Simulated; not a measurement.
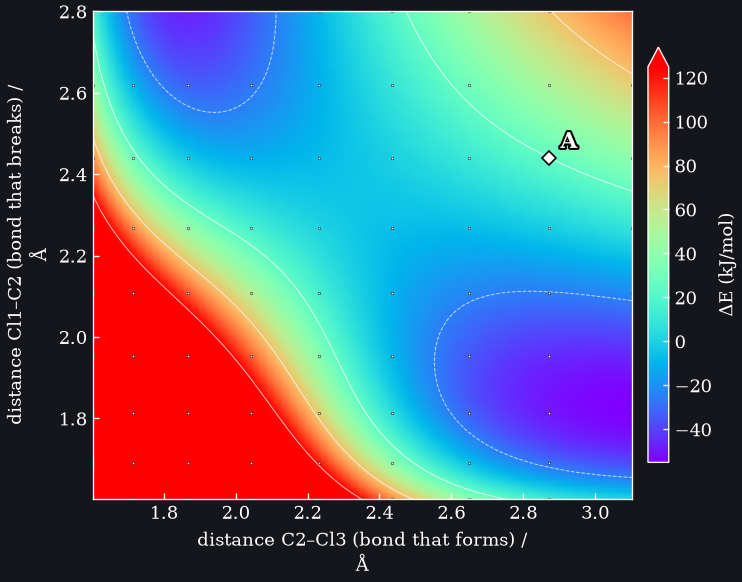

The reacting system CH3Cl2 (fragments CH₃Cl + Cl where the first distance is long, Cl + CH₃Cl where the second is long), charge −1. First axis: distance C2–Cl3 (bond that forms). Second axis: distance Cl1–C2 (bond that breaks). Relaxed at each point: all other coordinates. The scan uses a 9 × 9 grid. Points are written as (first, second). Energies: kJ/mol, counted from a guessed transition structure relaxed with its forming and breaking bonds held. The reference is spin-restricted, so regions where a bond is pulled apart into radicals lie too high. Method: RKS BHLYP-D4/def2-SVPD.

Drawn: a smooth colour map with a few white contour lines, dots at the grid points, one colour for all values above the top of the scale, the point A. Between grid points the surface is interpolated.

**Which way does the force act at A, and how strong is it?**

A, at (2.871 Å, 2.440 Å), is not a stationary point. The computed force is 65 kJ/mol for each Å towards smaller values of the first coordinate and 148 kJ/mol for each Å towards smaller values of the second coordinate.

Time and hardware: the run behind this (6 atoms in its input) took 13 min of wall time on one thread of AMD EPYC 7R43 (Zen 3). Command: `dft run input.yaml --threads 1 --pin off --max-ram 2560MiB --backend cpu --events-out ev --progress --plain --runs-dir out`. The host was shared, and the program was a development build.
